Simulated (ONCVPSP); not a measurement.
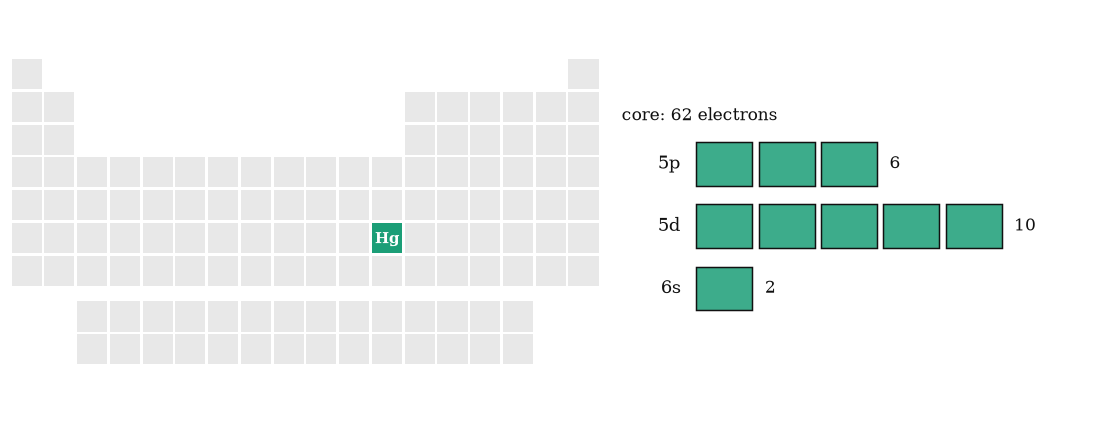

**Figure 1.** Left, the place of mercury in the periodic table; right, the valence shells of the reference configuration: a box for each of the 2l + 1 orbitals, shaded by the share of the shell that is filled, with the electron count at the right.

**Run report: Hg, pseudopotential generation**

System: mercury (Hg, Z = 80), core [Kr] 4d10 4f14 5s2, reference valence 5p6 5d10 6s2, valence charge 18.
Method: ONCV potential, LDA (Perdew-Zunger), scalar-relativistic, made with ONCVPSP 4.0.1.

**The input**
```
# ATOM AND REFERENCE CONFIGURATION
# atsym  z   nc   nv     iexc    psfile
  Hg 80.00   11    3        3      upf
#
#   n    l    f
    1    0    2.00
    2    0    2.00
    2    1    6.00
    3    0    2.00
    3    1    6.00
    3    2   10.00
    4    0    2.00
    4    1    6.00
    4    2   10.00
    4    3   14.00
    5    0    2.00
    5    1    6.00
    5    2   10.00
    6    0    2.00
#
# PSEUDOPOTENTIAL AND OPTIMIZATION
# lmax
    3
#
#   l,   rc,      ep,       ncon, nbas, qcut
    0    2.05    0.00    4    9    4.10
    1    1.15    0.00    4    7    6.70
    2    2.15    0.00    4    9    6.90
    3    2.15    0.08    4    8    4.90
#
# LOCAL POTENTIAL
# lloc, lpopt,  rc(5),   dvloc0
    4    1    1.10    0.00
#
# VANDERBILT-KLEINMAN-BYLANDER PROJECTORs
# l, nproj, debl
    0    2    0.60
    1    2    2.40
    2    1    3.10
    3    2    0.40
#
# MODEL CORE CHARGE
# icmod, fcfact, rcfact
    1    0.40    0.00
#
# LOG DERIVATIVE ANALYSIS
# epsh1, epsh2, depsh
   -4.00    5.00    0.02
#
# OUTPUT GRID
# rlmax, drl
    6.00    0.01
#
# TEST CONFIGURATIONS
# ncnf
    4
# nvcnf
#   n    l    f
    3
    5    1    6.00
    5    2   10.00
    6    0    1.00
#
    3
    5    1    6.00
    5    2   10.00
    6    0    0.00
#
    3
    5    1    6.00
    5    2    9.00
    6    0    0.00
#
    3
    5    1    6.00
    5    2    9.00
    6    0    2.00
#
```

Run as:
```bash
oncvpsp.x < Hg.dat > Hg.out
```

**The program's output (extracts)**
```
ONCVPSP  (Optimized Norm-Conservinng Vanderbilt PSeudopotential)
scalar-relativistic version 4.0.1

#   n    l    f        energy (Ha)
    1    0    2.00    -3.0546725E+03
    2    0    2.00    -5.4143269E+02
    2    1    6.00    -4.6700705E+02
    3    0    2.00    -1.2847140E+02
    3    1    6.00    -1.0697498E+02
    3    2   10.00    -8.4339185E+01
    4    0    2.00    -2.8221965E+01
    4    1    6.00    -2.1173320E+01
    4    2   10.00    -1.2814246E+01
    4    3   14.00    -3.5402334E+00
    5    0    2.00    -4.3569966E+00
    5    1    6.00    -2.4533781E+00
    5    2   10.00    -3.7000232E-01
    6    0    2.00    -2.6219451E-01

Reference configufation results
  iterations    27
  all-electron total energy (Ha)   -1.96119834D+04

Begin loop to  construct optimized pseudo wave functions
and semi-local pseudopoentials for all angular momenta

   Wellstate for l =  0  n =  7
     eigenvalue =   0.3378
     asymptotic potential =   0.8378
     half-point radius =  5.9726

Calculating optimized projector #   1

 for l=   0

    Fraction of norm inside rc  0.281320
    Optimizing pswf for qcut=   4.11 a_B^-1,  ecut=   8.43 Ha
    Residual kinetic energy error=  1.36D-05 Ha
 ERROR pspot:  first pseudo wave function has node,          program will stop
 ERROR pspot: try changing psp parameters for this l
```

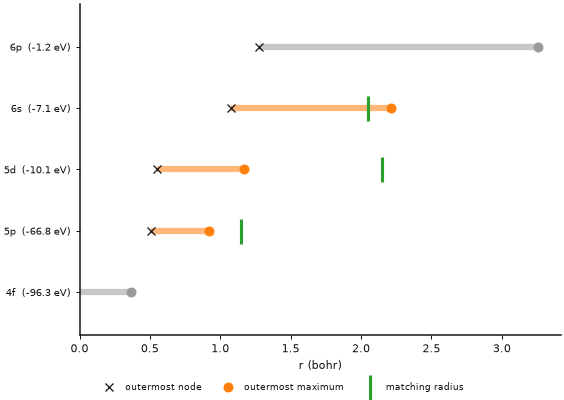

**Figure 2.** Outer shells of the all-electron reference atom: each bar runs from the outermost node (or the nucleus) to the outermost maximum of u(r); the tick is the radius chosen for the pseudo-wave. Shells without a tick have no pseudo-wave of their own. Levels, nodes and maxima are from ld1.x, scalar-relativistic.

- Radii against the shells: 5p: 1.15 bohr, outside the maximum; 5d: 2.15 bohr, outside the maximum; 6s: 2.05 bohr, between node and maximum.

**What the run reported**

- outcome: ended with an error
- hardware: 1 CPU thread, shared host

**What went wrong**

The generator stopped with the message “ERROR pspot: first pseudo wave function has node, program will stop”. In words: the optimised pseudo-wave of the first projector has a node, so the radial equation cannot be inverted for a potential. It was at work on the s channel when it stopped.

The ONCVPSP run behind this lasted 0.31 s of wall time on one thread (processor not recorded).
